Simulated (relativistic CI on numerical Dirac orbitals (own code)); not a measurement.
Tc⁴⁺: relativistic CI calculation

Tc⁴⁺. Computed at this level: Dirac-Coulomb-Breit CI, KLI orbitals optimised for each configuration, model QED (radiative potential, 1s self-energy scaled to tabulated hydrogen-like ionisation energies), valence Slater integrals scaled by 0.9, Kramers-Heisenberg scattering through one core-hole configuration in a parametric crystal field (relativistic CI on numerical Dirac orbitals, in-house).

### The input
```
atom Tc  Z=43  charge=4  electrons=39
nucleus A=97  rms_radius_fm=4.4112
hamiltonian dirac-coulomb  breit=on  qed=on  c_scale=1
orbitals kli  potential=per-configuration
slater_scale 0.9
correlation none
mixing on
configurations
  [Kr] 4d3
  [Ne] 3s2 3p5 3d10 4s2 4p6 4d4
end
rixs M2,3 T=300 core_hole_width=3.0
crystal_field Oh 10Dq=34600
```

Launched within a batch (the task file carries these settings):
```bash
python <driver script> task.json out
```

The program writes its results to a structured record and prints no log; tables and figures of this report are taken from that record.

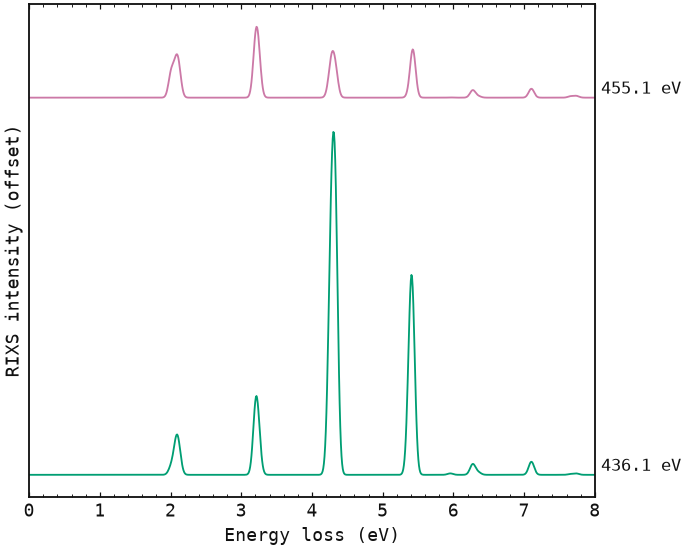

Figure 1. Resonant inelastic X-ray scattering at the M₂,₃ edge of Tc⁴⁺ (technetium, Z = 43), [Kr] 4d³, in a field of Oh symmetry with 10Dq = 34,600 cm⁻¹, for two incident energies; the elastic line is left out and the lowest final levels are broadened by a Gaussian of 0.09 eV. Computed by the Kramers–Heisenberg formula on Dirac–Coulomb–Breit multiplets, Slater integrals scaled by 0.9, 300 K, core-hole width 3 eV, all polarisations summed. At 436.1 eV the curve peaks at 2.1, 3.2, 4.3 and 5.4 eV; among the strongest single levels are 4.28 eV (Γ₈, S = 1.5, 100 %), 4.33 eV (Γ₈, S = 1.5, 88 %) and 5.41 eV (Γ₈, S = 1.5, 53 %). At 455.1 eV the curve peaks at 2.1, 3.2, 4.3, 5.4, 6.3 and 7.1 eV; among the strongest single levels are 3.20 eV (Γ₈, S = 0.5, 27 %), 3.24 eV (Γ₇, S = 0.5, 20 %) and 4.28 eV (Γ₈, S = 1.5, 18 %). Percentages refer to the strongest inelastic level of all.

### Key numbers

```
quantity                      value
 outcome                  converged
hardware  1 CPU thread, shared host
CPU time                      1.2 s
```

### Notes

To bear in mind: free-ion energies: absolute edge positions are off by a few eV from solids; atomic spin-orbit and Slater integrals without covalency.
